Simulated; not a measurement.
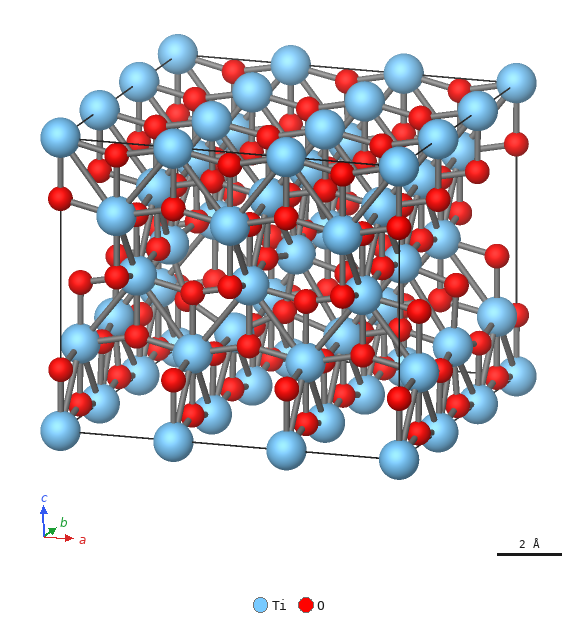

**Figure 1.** The input geometry (ball-and-stick view of the cell of the calculation, seen slightly off an axis). An atom can appear more than once, as a periodic image.

Single-point calculation of Ti$_{36}$O$_{71}$ (part 1 of 2)

Ti$_{36}$O$_{71}$ (defect cell, 107 atoms in the cell), computed with DFT, HSE06, PAW, plane waves (unnamed code).

**Input**
```yaml
crystal:
  lattice:
    - [11.311282, 0.000005, -0.000027]
    - [0.000005, 11.311282, -0.000027]
    - [-0.000023, -0.000023, 9.548388]
  atoms:
    - { symbol: Ti, position: [0.999924, 0.999898, 0.000656] }
    - { symbol: Ti, position: [0.000765, 0.331381, 0.999930] }
    - { symbol: Ti, position: [0.000681, 0.668549, 0.000093] }
    - { symbol: Ti, position: [0.333411, 0.999979, 0.995919] }
    - { symbol: Ti, position: [0.333361, 0.327099, 0.996523] }
    - { symbol: Ti, position: [0.333247, 0.672838, 0.996498] }
    - { symbol: Ti, position: [0.667186, 0.999868, 0.000157] }
    - { symbol: Ti, position: [0.666404, 0.330446, 0.999941] }
    - { symbol: Ti, position: [0.666589, 0.669229, 0.999610] }
    - { symbol: Ti, position: [0.000451, 0.167066, 0.251276] }
    - { symbol: Ti, position: [0.985261, 0.500424, 0.242439] }
    - { symbol: Ti, position: [0.999973, 0.834124, 0.251341] }
    - { symbol: Ti, position: [0.333074, 0.165506, 0.249934] }
    - { symbol: Ti, position: [0.339255, 0.500478, 0.226611] }
    - { symbol: Ti, position: [0.332831, 0.835554, 0.249813] }
    - { symbol: Ti, position: [0.666027, 0.166698, 0.251594] }
    - { symbol: Ti, position: [0.661651, 0.500784, 0.243201] }
    - { symbol: Ti, position: [0.665587, 0.834565, 0.251377] }
    - { symbol: Ti, position: [0.165001, 0.000486, 0.749922] }
    - { symbol: Ti, position: [0.166354, 0.332291, 0.751482] }
    - { symbol: Ti, position: [0.166265, 0.668889, 0.751425] }
    - { symbol: Ti, position: [0.500573, 0.000442, 0.749647] }
    - { symbol: Ti, position: [0.499343, 0.331547, 0.751434] }
    - { symbol: Ti, position: [0.499313, 0.669200, 0.751688] }
    - { symbol: Ti, position: [0.832899, 0.000534, 0.750686] }
    - { symbol: Ti, position: [0.832900, 0.330249, 0.752715] }
    - { symbol: Ti, position: [0.833072, 0.670762, 0.752287] }
    - { symbol: Ti, position: [0.167977, 0.166012, 0.499733] }
    - { symbol: Ti, position: [0.147255, 0.499942, 0.508504] }
    - { symbol: Ti, position: [0.167812, 0.833646, 0.499491] }
    - { symbol: Ti, position: [0.499963, 0.166039, 0.499088] }
    - { symbol: Ti, position: [0.521065, 0.500087, 0.511450] }
    - { symbol: Ti, position: [0.499676, 0.833592, 0.499188] }
    - { symbol: Ti, position: [0.834274, 0.165920, 0.499306] }
    - { symbol: Ti, position: [0.834287, 0.499388, 0.512060] }
    - { symbol: Ti, position: [0.833815, 0.833281, 0.499306] }
    - { symbol: O, position: [0.000329, 0.000128, 0.209215] }
    - { symbol: O, position: [0.006185, 0.335502, 0.209837] }
    - { symbol: O, position: [0.006138, 0.664874, 0.209626] }
    - { symbol: O, position: [0.333514, 0.000180, 0.205940] }
    - { symbol: O, position: [0.337786, 0.331975, 0.202651] }
    - { symbol: O, position: [0.337804, 0.668442, 0.202632] }
    - { symbol: O, position: [0.668111, 0.000213, 0.208879] }
    - { symbol: O, position: [0.660342, 0.334161, 0.208944] }
    - { symbol: O, position: [0.660375, 0.666088, 0.209234] }
    - { symbol: O, position: [0.000709, 0.169072, 0.458427] }
    - { symbol: O, position: [0.995755, 0.500594, 0.452952] }
    - { symbol: O, position: [0.000630, 0.831766, 0.458317] }
    - { symbol: O, position: [0.333161, 0.165963, 0.456846] }
    - { symbol: O, position: [0.333031, 0.835294, 0.456826] }
    - { symbol: O, position: [0.666159, 0.170860, 0.458781] }
    - { symbol: O, position: [0.671751, 0.500420, 0.460713] }
    - { symbol: O, position: [0.665998, 0.830143, 0.458847] }
    - { symbol: O, position: [0.999029, 0.167276, 0.043775] }
    - { symbol: O, position: [0.999245, 0.500214, 0.042456] }
    - { symbol: O, position: [0.999079, 0.833308, 0.043625] }
    - { symbol: O, position: [0.331823, 0.165294, 0.039651] }
    - { symbol: O, position: [0.333079, 0.500400, 0.033710] }
    - { symbol: O, position: [0.331932, 0.835265, 0.039637] }
    - { symbol: O, position: [0.667190, 0.166838, 0.043149] }
    - { symbol: O, position: [0.661232, 0.500297, 0.044277] }
    - { symbol: O, position: [0.666953, 0.833595, 0.043318] }
    - { symbol: O, position: [0.999590, 0.999922, 0.792594] }
    - { symbol: O, position: [0.999765, 0.332652, 0.793311] }
    - { symbol: O, position: [0.999696, 0.666822, 0.793252] }
    - { symbol: O, position: [0.333294, 0.999807, 0.790443] }
    - { symbol: O, position: [0.333243, 0.332654, 0.790910] }
    - { symbol: O, position: [0.333187, 0.667097, 0.790963] }
    - { symbol: O, position: [0.666865, 0.999758, 0.792458] }
    - { symbol: O, position: [0.666923, 0.332742, 0.792297] }
    - { symbol: O, position: [0.666977, 0.667092, 0.792492] }
    - { symbol: O, position: [0.167475, 0.167072, 0.291947] }
    - { symbol: O, position: [0.200145, 0.500097, 0.325773] }
    - { symbol: O, position: [0.167329, 0.832730, 0.291996] }
    - { symbol: O, position: [0.499894, 0.164507, 0.292578] }
    - { symbol: O, position: [0.488515, 0.500333, 0.313129] }
    - { symbol: O, position: [0.499796, 0.835242, 0.292482] }
    - { symbol: O, position: [0.833599, 0.169427, 0.292705] }
    - { symbol: O, position: [0.828791, 0.500051, 0.285444] }
    - { symbol: O, position: [0.833450, 0.830414, 0.292746] }
    - { symbol: O, position: [0.165814, 0.000604, 0.956663] }
    - { symbol: O, position: [0.166475, 0.333320, 0.958196] }
    - { symbol: O, position: [0.166389, 0.667889, 0.958145] }
    - { symbol: O, position: [0.500256, 0.000576, 0.956660] }
    - { symbol: O, position: [0.499918, 0.331575, 0.956839] }
    - { symbol: O, position: [0.499897, 0.669589, 0.956856] }
    - { symbol: O, position: [0.833228, 0.000562, 0.957847] }
    - { symbol: O, position: [0.832757, 0.334804, 0.959747] }
    - { symbol: O, position: [0.832769, 0.666170, 0.959957] }
    - { symbol: O, position: [0.165902, 0.000202, 0.541203] }
    - { symbol: O, position: [0.172148, 0.335932, 0.543152] }
    - { symbol: O, position: [0.172916, 0.664554, 0.543286] }
    - { symbol: O, position: [0.500343, 0.000263, 0.541050] }
    - { symbol: O, position: [0.490268, 0.336863, 0.541646] }
    - { symbol: O, position: [0.490187, 0.663628, 0.541495] }
    - { symbol: O, position: [0.832561, 0.000144, 0.541297] }
    - { symbol: O, position: [0.834522, 0.333718, 0.543758] }
    - { symbol: O, position: [0.834342, 0.666709, 0.544099] }
    - { symbol: O, position: [0.166099, 0.166935, 0.706822] }
    - { symbol: O, position: [0.165687, 0.500059, 0.711338] }
    - { symbol: O, position: [0.165818, 0.833354, 0.706926] }
    - { symbol: O, position: [0.500972, 0.167038, 0.706336] }
    - { symbol: O, position: [0.503138, 0.500216, 0.712065] }
    - { symbol: O, position: [0.500991, 0.833168, 0.706195] }
    - { symbol: O, position: [0.833643, 0.166421, 0.708195] }
    - { symbol: O, position: [0.834235, 0.499984, 0.709256] }
    - { symbol: O, position: [0.833606, 0.833883, 0.708377] }
  symmetry: { detect: false }
kpoints:
  mp_grid: { grid: [1, 1, 1], shift: [0.25, 0.25, 0.25] }
hamiltonian:
  xc: hse06
scf:
  occupations: { method: fermi_dirac, width: 0.01 }
output:
  forces: true
  eigenvalues: true
  populations: true
  eigenstates: { kpoints: [[0.25, 0.25, 0.25]], e_range: [-6.0, 6.0], localisation: true }
  write_density: true
  write_potential: true
  elf: true
  volumetric_format: npy
```

Machine: 1 × NVIDIA H100 80GB HBM3, 4 threads of AMD EPYC, 45 GiB of memory available, shared host.

Launched with:
```bash
dft run in.yaml --threads 4 --pin off --max-ram 42750MiB --runs-dir r --events-out ev --progress --plain --backend cuda --devices 0, --max-vram 37GiB
```

**The program's output**
```
Pseudopotentials: kind: paw
Functional definition: HSE06
  parameter a = 0.25
  parameter omega = 0.11/bohr
  exchange = pbe_x - a*pbe_x_sr(omega) + a*exact_x_sr(omega)
  correlation = pbe_c
Crystal: 107 atoms, lattice volume = 1221.669 Å³
Basis set: ecut = 420 eV, 23803 PW (Γ), exchange–correlation on 160×160×128 points (8 copies of the dense FFT grid, shifted against one another)
Bands: 536, of which v1, the nominal top of the filled ones, is band 429 counted from 1 (428 counted from 0)
Symmetry: 1 space group operations
k-points: 1
Non-local potential: Ti, projectors of the file, l = 0: 3, l = 1: 2, l = 2: 3, l = 3: 1
Non-local potential: O, projectors of the file, l = 0: 2, l = 1: 2, l = 2: 1
PAW form: soft (Blöchl's): semilocal exchange-correlation on the pseudo side does not see the compensation charge
PAW frozen core: Ti, regenerated for the run's functional, and the local potential with it (the file was generated under x = pbe(κ = 0.804, μ = 0.2195149727645171), c = pbe(β = 0.06672455060314922))
PAW frozen core: O, regenerated for the run's functional, and the local potential with it (the file was generated under x = pbe(κ = 0.804, μ = 0.2195149727645171), c = pbe(β = 0.06672455060314922))
PAW one-centre angular grid: Ti, 590 points (default); XC on 64 Gauss nodes
PAW one-centre angular grid: O, 110 points (default); XC on 96 Gauss nodes
Initial density: superposition of atomic densities (neutral atoms: chi_scale 0, normalization atom), corrected by the library's trained network
Initial wavefunctions: pseudopotential atomic-orbital guess
Functional: x = pbe(κ = 0.804, μ = 0.2195149727645171), c = pbe(β = 0.06672455060314922), warm-up for x = pbe(κ = 0.804, μ = 0.2195149727645171) + 0.25 (exact − pbe) at short range (hse, ω = 0.20786987370883472 Å⁻¹), c = pbe(β = 0.06672455060314922); HSE06 as pw.x's `hse` composes it (authors' and Libxc's form: `xc: wpbeh`)
SCF iter   1: F=—  HF=-130424.992129 eV  |F-HF|=—  |Δ(HF+E_count)|=         —  Δρ=4.52e-3  dr2=1.60e-1  ethr=1.77e-3  ⟨swp⟩=5.0  Hψ=2212  notcnv=0
preconditioner: auto → none  [insulator: Δε(μ)=0.143 eV  Ē_g=9.750 eV  σ=0.010 eV  W_gap=1.00  n_scr=346 (ndim 8)  ℏωp=25.4 eV  f_vac=0.105  D(μ)=0.31/eV (n_scr^D=0)]
SCF iter   2: F=—  HF=-130425.083253 eV  |F-HF|=—  |Δ(HF+E_count)|=   9.11e-2  Δρ=5.24e-3  dr2=8.78e-1  ethr=1.86e-5  ⟨swp⟩=20.0  Hψ=1996  notcnv=2  defer=1
SCF iter   3: F=—  HF=-130425.103650 eV  |F-HF|=—  |Δ(HF+E_count)|=   2.04e-2  Δρ=5.37e-3  dr2=1.12e0  ethr=1.86e-5  ⟨swp⟩=20.0  Hψ=1817  notcnv=1  defer=2
SCF iter   4: F=—  HF=-130425.056882 eV  |F-HF|=—  |Δ(HF+E_count)|=   4.68e-2  Δρ=3.97e-3  dr2=5.97e-1  ethr=1.86e-5  ⟨swp⟩=5.0  Hψ=1081  notcnv=0  defer=2
SCF iter   5: F=—  HF=-130425.015618 eV  |F-HF|=—  |Δ(HF+E_count)|=   4.13e-2  Δρ=1.51e-3  dr2=5.14e-2  ethr=1.86e-5  ⟨swp⟩=8.0  Hψ=1440  notcnv=0  defer=4
iter 6 solved again at ethr=3.60e-7 eV; its pass at ethr=6.00e-6 eV (dr2=3.09e-3 eV) is discarded
SCF iter   6: F=—  HF=-130425.012412 eV  |F-HF|=—  |Δ(HF+E_count)|=   3.21e-3  Δρ=4.38e-4  dr2=3.03e-3  ethr=3.60e-7  ⟨swp⟩=7.0  Hψ=2761  notcnv=0  defer=4
SCF iter   7: F=—  HF=-130425.013175 eV  |F-HF|=—  |Δ(HF+E_count)|=   7.63e-4  Δρ=5.37e-4  dr2=9.91e-3  ethr=3.53e-7  ⟨swp⟩=5.0  Hψ=1039  notcnv=0  defer=5  recentre
SCF iter   8: F=—  HF=-130425.012644 eV  |F-HF|=—  |Δ(HF+E_count)|=   5.31e-4  Δρ=2.36e-4  dr2=7.68e-4  ethr=3.53e-7  ⟨swp⟩=6.0  Hψ=1053  notcnv=0  defer=2
SCF iter   9: F=—  HF=-130425.012746 eV  |F-HF|=—  |Δ(HF+E_count)|=   1.02e-4  Δρ=1.19e-4  dr2=1.77e-4  ethr=8.96e-8  ⟨swp⟩=6.0  Hψ=997  notcnv=0
SCF iter  10: F=—  HF=-130425.012784 eV  |F-HF|=—  |Δ(HF+E_count)|=   3.82e-5  Δρ=7.45e-5  dr2=1.40e-4  ethr=2.07e-8  ⟨swp⟩=5.0  Hψ=998  notcnv=0  defer=1
SCF iter  11: F=—  HF=-130425.012777 eV  |F-HF|=—  |Δ(HF+E_count)|=   6.47e-6  Δρ=2.29e-5  dr2=3.38e-6  ethr=1.64e-8  ⟨swp⟩=2.0  Hψ=966  notcnv=0
SCF iter  12: F=-130425.012779 eV  HF=-130425.012779 eV  |F-HF|=7.29e-7  |Δ(HF+E_count)|=   1.90e-6  Δρ=1.42e-5  dr2=1.77e-6  ethr=3.94e-10  ⟨swp⟩=5.0  Hψ=1386  notcnv=0
SCF 1 stopped early in 12 iterations: F = -130425.012779 eV  dr2 = 1.77e-6
  greatest PAW one-centre occupation: 0.999 electrons in one spin orbital (limit 2), on the Ti atom at site 3 (counted from 0), in its partial waves of l = 0
Initial density: handed on by an earlier stage of this run
Initial wavefunctions: those handed on with the density
Functional: x = pbe(κ = 0.804, μ = 0.2195149727645171) + 0.25 (exact − pbe) at short range (hse, ω = 0.20786987370883472 Å⁻¹), c = pbe(β = 0.06672455060314922); HSE06 as pw.x's `hse` composes it (authors' and Libxc's form: `xc: wpbeh`)
Exchange kernel: α = 0.2500, screened, ω = 0.2079 Å⁻¹, Wigner–Seitz truncation, v(0) = 932.1254 eV·Å³, q-mesh 1×1×1, nearest image of the exchange supercell L = 9.55 Å, pair-density grid 60×60×48, without the augmentation charges, whose exchange is taken in its separable form (sized by the pseudopotential files, 80×80×64 at the most), smooth part of the exchange summed in real space on grids 56×64
Frozen-core exchange: fock
SCF iter   1: F=—  HF=-130402.110318 eV  |F-HF|=—  |Δ(HF+E_count)|=         —  Δρ=3.19e-2  dr2=1.71e1  ethr=2.06e-9  ⟨swp⟩=16.0  Hψ=3945  notcnv=0
preconditioner: auto → none  [insulator: Δε(μ)=0.307 eV  Ē_g=12.721 eV  σ=0.010 eV  W_gap=1.00  n_scr=346 (ndim 8)  ℏωp=25.4 eV  f_vac=0.106  D(μ)=0.00/eV (n_scr^D=0)]
SCF iter   2: F=—  HF=-130399.722236 eV  |F-HF|=—  |Δ(HF+E_count)|=    2.39e0  Δρ=3.07e-2  dr2=1.14e1  ethr=2.06e-9  ⟨swp⟩=7.0  Hψ=3449  notcnv=0
SCF iter   3: F=—  HF=-130397.395734 eV  |F-HF|=—  |Δ(HF+E_count)|=    2.33e0  Δρ=5.02e-3  dr2=5.83e-1  ethr=2.06e-9  ⟨swp⟩=8.0  Hψ=3284  notcnv=0
SCF iter   4: F=—  HF=-130398.298594 eV  |F-HF|=—  |Δ(HF+E_count)|=   9.03e-1  Δρ=6.47e-3  dr2=1.16e0  ethr=2.06e-9  ⟨swp⟩=7.0  Hψ=3022  notcnv=0
SCF iter   5: F=—  HF=-130398.258281 eV  |F-HF|=—  |Δ(HF+E_count)|=   4.03e-2  Δρ=5.15e-3  dr2=1.14e0  ethr=2.06e-9  ⟨swp⟩=8.0  Hψ=3076  notcnv=0
  greatest PAW one-centre occupation: 1.000 electrons in one spin orbital (limit 2), on the Ti atom at site 3 (counted from 0), in its partial waves of l = 0
hybrid outer 1: dexx = +9.340e-1 eV, tail = 1.80e-3 eV
SCF iter   1: F=—  HF=-130398.109352 eV  |F-HF|=—  |Δ(HF+E_count)|=         —  Δρ=1.36e-4  dr2=2.61e-4  ethr=1.05e-6  ⟨swp⟩=7.0  Hψ=1438  notcnv=0
preconditioner: auto → none  [insulator: Δε(μ)=0.283 eV  Ē_g=12.016 eV  σ=0.010 eV  W_gap=1.00  n_scr=346 (ndim 8)  ℏωp=25.4 eV  f_vac=0.108  D(μ)=0.00/eV (n_scr^D=0)]
SCF iter   2: F=—  HF=-130398.109479 eV  |F-HF|=—  |Δ(HF+E_count)|=   1.27e-4  Δρ=1.65e-4  dr2=1.14e-3  ethr=2.84e-8  ⟨swp⟩=5.0  Hψ=1492  notcnv=0
SCF iter   3: F=—  HF=-130398.109383 eV  |F-HF|=—  |Δ(HF+E_count)|=   9.52e-5  Δρ=6.62e-5  dr2=1.07e-4  ethr=2.84e-8  ⟨swp⟩=6.0  Hψ=1179  notcnv=0
SCF iter   4: F=—  HF=-130398.109376 eV  |F-HF|=—  |Δ(HF+E_count)|=   7.77e-6  Δρ=3.37e-5  dr2=1.36e-5  ethr=1.12e-8  ⟨swp⟩=6.0  Hψ=1001  notcnv=0
SCF iter   5: F=—  HF=-130398.109374 eV  |F-HF|=—  |Δ(HF+E_count)|=   1.30e-6  Δρ=2.03e-5  dr2=7.66e-6  ethr=1.52e-9  ⟨swp⟩=7.0  Hψ=1443  notcnv=0
SCF iter   6: F=—  HF=-130398.109374 eV  |F-HF|=—  |Δ(HF+E_count)|=   6.10e-7  Δρ=9.88e-6  dr2=2.35e-6  ethr=8.08e-10  ⟨swp⟩=7.0  Hψ=1173  notcnv=0  defer=2
SCF iter   7: F=—  HF=-130398.109374 eV  |F-HF|=—  |Δ(HF+E_count)|=   2.02e-7  Δρ=5.54e-6  dr2=2.02e-7  ethr=2.41e-10  ⟨swp⟩=7.0  Hψ=1321  notcnv=0  defer=17
SCF iter   8: F=—  HF=-130398.109374 eV  |F-HF|=—  |Δ(HF+E_count)|=   6.01e-9  Δρ=2.34e-6  dr2=4.36e-8  ethr=2.22e-11  ⟨swp⟩=9.0  Hψ=1691  notcnv=0  defer=7
SCF iter   9: F=-130398.109374 eV  HF=-130398.109374 eV  |F-HF|=9.69e-9  |Δ(HF+E_count)|=   6.11e-9  Δρ=1.34e-6  dr2=1.39e-8  ethr=6.47e-12 (applied; sched 4.82e-12)  ⟨swp⟩=13.0  Hψ=1480  notcnv=0
SCF 3 converged in 9 iterations: F = -130398.109374 eV  dr2 = 1.39e-8
  Residual-converged pass: ⟨swp⟩=3.0  Hψ=1011  notcnv=0  max |occ|·‖R‖ = 2.4e-6 eV (tolerance 3.3e-6 eV)  dr2=1.45e-8  dr2_onsite=1.97e-9  max |Δocc| = 2.7e-15
hybrid outer 2: dexx = +8.237e-5 eV, tail = 3.52e-7 eV, Δε = 6.68e-3 eV (about 1.06e-4 eV left of the loop's levels), ΔF = 1.64e-2 eV/Å (tail 1.13e-3)
SCF iter   1: F=—  HF=-130398.109375 eV  |F-HF|=—  |Δ(HF+E_count)|=         —  Δρ=2.79e-6  dr2=1.03e-7  ethr=2.05e-10  ⟨swp⟩=17.0  Hψ=1845  notcnv=0
preconditioner: auto → none  [insulator: Δε(μ)=0.283 eV  Ē_g=12.014 eV  σ=0.010 eV  W_gap=1.00  n_scr=346 (ndim 8)  ℏωp=25.4 eV  f_vac=0.108  D(μ)=0.00/eV (n_scr^D=0)]
SCF iter   2: F=—  HF=-130398.109375 eV  |F-HF|=—  |Δ(HF+E_count)|=   2.81e-8  Δρ=2.89e-6  dr2=3.20e-7  ethr=1.14e-11  ⟨swp⟩=7.0  Hψ=1609  notcnv=0  defer=19
SCF iter   3: F=—  HF=-130398.109375 eV  |F-HF|=—  |Δ(HF+E_count)|=   2.18e-8  Δρ=1.63e-6  dr2=7.97e-8  ethr=1.14e-11  ⟨swp⟩=7.0  Hψ=1346  notcnv=0  defer=5
SCF iter   4: F=-130398.109375 eV  HF=-130398.109375 eV  |F-HF|=7.10e-9  |Δ(HF+E_count)|=   8.44e-9  Δρ=6.54e-7  dr2=8.12e-9  ethr=8.40e-12  ⟨swp⟩=5.0  Hψ=1069  notcnv=0  defer=20
SCF 4 converged in 4 iterations: F = -130398.109375 eV  dr2 = 8.12e-9
  Residual-converged pass: ⟨swp⟩=2.0  Hψ=965  notcnv=0  max |occ|·‖R‖ = 4.0e-6 eV (tolerance 4.2e-6 eV)  dr2=7.88e-9  dr2_onsite=7.81e-10  max |Δocc| = 3.3e-25
```

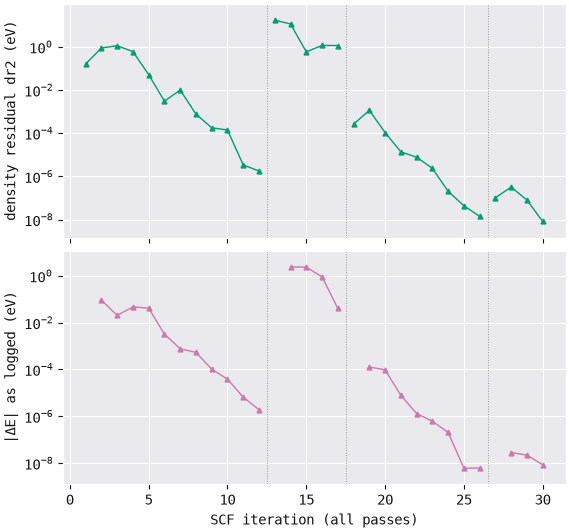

**Figure 2.** Convergence of the self-consistent field: density residual dr2 and size of the energy change against the SCF iteration. The run starts with a semilocal functional; after that each stretch between dotted lines is one SCF of the hybrid functional between two exact rebuilds of the exchange operator by the outer loop. Early passes are stopped at a loose threshold. The passes take 12, 5, 9 and 4 iterations.

Time and hardware: the HSE06 single point behind this (107 atoms in its input) needed 86 s of wall time on one NVIDIA H100 GPU, with 4 threads of AMD EPYC 7R13. The machine was shared, and the unnamed code was a development build.
